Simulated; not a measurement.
# Layer-resolved density of states of 12 layers of MgSe(110)

The density of states of 12 layers of MgSe(110), projected onto the atoms of each layer (PBEsol, 8 × 6 k-points in the plane). Symbols along the top name the layers, the dashed line is the valence edge. The brightest or darkest 1 % of values share one colour.

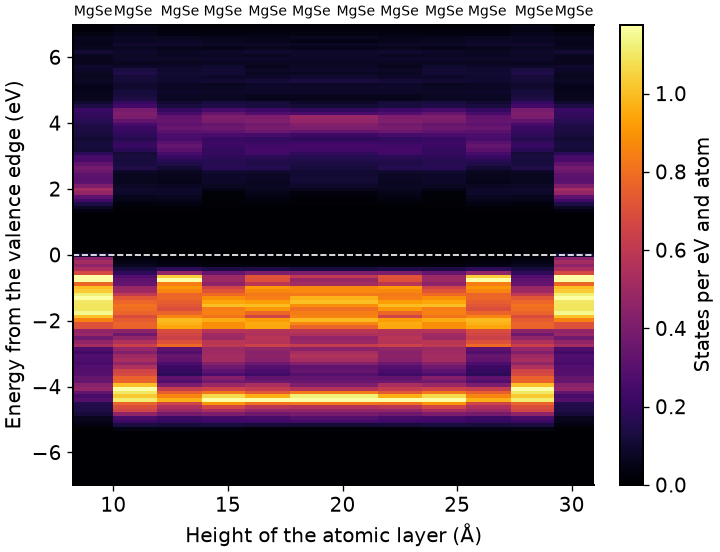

On this mesh of k-points the gap is 1.21 eV, and no layer has states in it.

Unless a measurement is named, the values are calculated.

Measured cost: 13 min on 4 threads of Arm Neoverse V1, shared host (relaxation of atoms and DOS, PBEsol, MgSe, 24 atoms, k-mesh 8×6×1, cutoff 420 eV).
